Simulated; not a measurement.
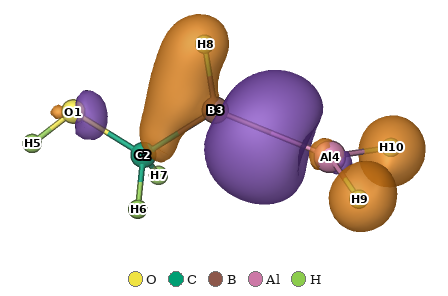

Figure. CH₆AlBO (SMILES OC[BH][AlH2]). The HOMO at ±0.15 Å⁻³ᐟ² (orange and purple are the two phases), seen at a tilt.

Geometry: PBE0-D4/def2-TZVP.

Computed with RKS PBE0-D4/def2-TZVPP.

| atom | x (Å) | y (Å) | z (Å) |
| --- | --- | --- | --- |
| O | -1.2467 | -1.0988 | -1.6457 |
| C | -0.2286 | -0.3424 | -1.0199 |
| B | -0.4066 | -0.1694 | 0.5127 |
| Al | 0.9246 | 0.8976 | 1.7814 |
| H | -1.0581 | -1.1555 | -2.5857 |
| H | 0.7710 | -0.7861 | -1.1893 |
| H | -0.1484 | 0.6720 | -1.4559 |
| H | -1.3766 | -0.6825 | 1.0066 |
| H | 2.1362 | 0.1648 | 2.5148 |
| H | 0.7163 | 2.4494 | 2.0839 |

Question: Where does this orbital lie, and at what energy?

Answer: Its weight (Hirshfeld) is mainly on B3 (about 40 %), Al4 (about 30 %), H10 (about 5 %), H9 (about 5 %) and H8 (about 5 %). Its energy is −7.35 eV.

The PBE0-D4/def2-TZVPP single point behind this (10 atoms in its input) took 3.3 s of wall time on 2 threads of Arm Neoverse V2. The host was shared with other jobs. The program was a development build.
